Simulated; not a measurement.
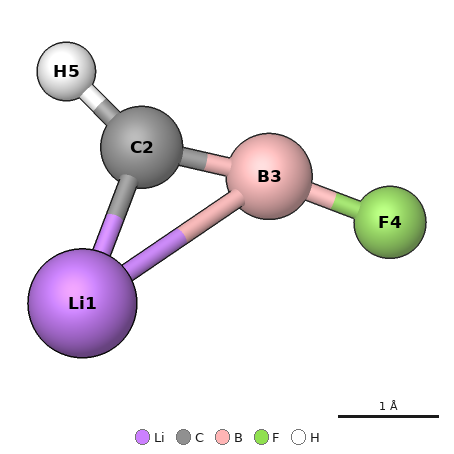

The view is orthographic, and the bar gives the scale. The computed structure is the end point of a PBE0-D4/def2-TZVP optimisation. No frequency run is at hand to confirm it as a minimum.

Reconstruct the coordinates (Å) as seen: x to the right, y up, z towards the viewer, origin at the mean of the atomic positions.

```xyz
5
CHBFLi
Li  -1.08  -1.19   0.93
C   -0.48   0.37  -0.01
B    0.79   0.08  -0.31
F    2.00  -0.38  -0.51
H   -1.24   1.13  -0.11
```

Cost: the PBE0-D4/def2-TZVP run behind this (5 atoms in its input) took 15 s of wall time on 2 threads of Arm Neoverse V1. The host was shared with other jobs. The program was a development build.
